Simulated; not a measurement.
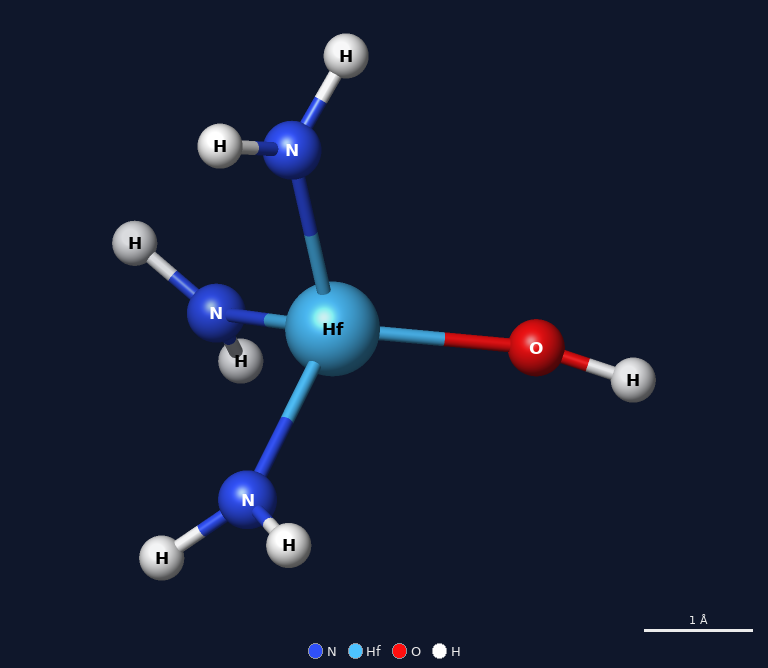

Starting geometry of the run.

Input file:

```yaml
crystal:
  periodic: [false, false, false]
  atoms:
    - {symbol: N, position_ang: [-1.787343, 0.733001, -0.178915]}
    - {symbol: Hf, position_ang: [0.175598, 0.200789, 0.043282]}
    - {symbol: N, position_ang: [0.230214, -1.098484, 1.622033]}
    - {symbol: N, position_ang: [0.689490, -0.823759, -1.652445]}
    - {symbol: O, position_ang: [1.364706, 1.701654, 0.340233]}
    - {symbol: H, position_ang: [-2.550788, 0.362965, 0.368417]}
    - {symbol: H, position_ang: [-2.145149, 1.459060, -0.783596]}
    - {symbol: H, position_ang: [0.376899, -0.847523, 2.589667]}
    - {symbol: H, position_ang: [0.267434, -2.104475, 1.541947]}
    - {symbol: H, position_ang: [1.622763, -0.950783, -2.017259]}
    - {symbol: H, position_ang: [0.028681, -1.206938, -2.312832]}
    - {symbol: H, position_ang: [1.727514, 2.574504, 0.439469]}
basis:
  gaussian: {orbitals: def2-SVP}
hamiltonian: {xc: {name: r2SCAN}, dispersion: rvv10}
md: {timestep: 0.5 fs, n_steps: 50, ensemble: nve, temperature: 700, initial_velocities: maxwell_boltzmann, seed: 980}
```

It was started with:

```sh
dft run in.yaml --threads 4 --pin off --events-out ev --progress --plain --max-ram 11315MiB
```

Output (its end):

```
mean field -7932.26573612 eV, -291.5053891195 hartree, gradient 1.8e-5 eV, S^2 0.000000; 1 other end points of the search recorded, 0 dependent functions left out
the calculation of the forces begins
reference -7932.26576822 eV, -291.5053902993 hartree; 24, 24 occupied and 99, 99 virtual orbitals, 1379 factors
md step    50: t =    25.00 fs  T =   292.7 K  F+E_penalty+E_count = -7932.26573612 eV  E_kin = 0.378351 eV  conserved = -7931.88738547 eV  (31 SCF iters)
Total energy: -7932.26576822 eV, -291.5053902993 hartree
Atom 0 at    -1.870401     0.449479    -0.160744 Å, force     0.536529     2.381976    -1.137822 eV/Å
Atom 1 at     0.192830     0.229243     0.043302 Å, force    -1.239698    -0.265682     0.079469 eV/Å
Atom 2 at     0.033597    -1.069498     1.640123 Å, force     0.074332    -1.338817    -0.507679 eV/Å
Atom 3 at     0.616268    -0.807916    -1.676105 Å, force    -1.795681    -1.045845    -0.578643 eV/Å
Atom 4 at     1.478046     1.712419     0.323707 Å, force    -0.185938    -0.383090    -0.019113 eV/Å
Atom 5 at    -2.419864    -0.177129     0.378403 Å, force    -0.833493    -0.683143     0.792152 eV/Å
Atom 6 at    -2.485432     1.253985    -0.472343 Å, force     0.908799    -1.304889     0.387164 eV/Å
Atom 7 at     0.545010    -1.200909     2.522843 Å, force    -0.282871     0.034479    -0.363165 eV/Å
Atom 8 at    -0.356689    -2.016312     1.351212 Å, force     0.617268     1.277613     0.609469 eV/Å
Atom 9 at     1.583594    -0.828240    -1.915025 Å, force     1.186405    -0.263447    -0.555743 eV/Å
Atom 10 at     0.083540    -1.465285    -2.333743 Å, force     1.022292     1.384571     1.306094 eV/Å
Atom 11 at     2.430754     1.828350     0.378181 Å, force    -0.007943     0.206275    -0.012183 eV/Å
Dipole moment:     0.262015    -0.245006     0.018535 e Å
```

Self-consistency was reached.

The run behind this (12 atoms in its input) took 4.3 min of wall time on 4 threads of Arm Neoverse V2. The host was shared, and the program was a development build.
